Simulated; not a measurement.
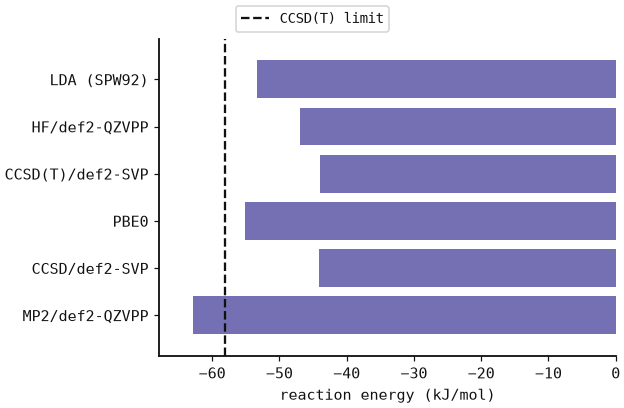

Electronic reaction energy of SnCl₂F₂ ([F][Sn]([F])([Cl])[Cl]) + HBr (Br) → SnBrCl₂F ([F][Sn]([Cl])([Cl])[Br]) + HF (F) (SMILES in brackets) at several levels (functionals in def2-TZVPP unless a basis is named), isolated molecules at PBE0-D4 triple-zeta geometries, minima by their frequencies, no zero-point or thermal terms. The line is frozen-core CCSD(T) at the basis limit (MP2 extrapolated from triple and quadruple zeta, plus CCSD(T) less MP2 in a smaller set). The distance of CCSD(T)/def2-SVP, CCSD/def2-SVP and MP2/def2-QZVPP to the limit includes basis error. Core potentials past Kr. The limit lies 6.4 kJ/mol from CCSD(T)/def2-TZVPP, so the line itself is uncertain by a part of that.

What range do the values span, the line included?

From −62.8 kJ/mol (MP2/def2-QZVPP) to −44.0 kJ/mol (CCSD(T)/def2-SVP).

What do zero-point energy and temperature add?

Zero-point change 5.7 kJ/mol; at 298.15 K and 1 bar the CCSD(T) limit plus thermal terms gives an enthalpy of reaction of −50.9 and a free energy of −51.9 kJ/mol (harmonic PBE0-D4 modes, ideal gas).

Note: no scalar relativity up to krypton; outer-core shells are correlated without core-valence functions, which makes the correlated values less sure; spin-orbit coupling is left out, and with Sn it can shift these values.
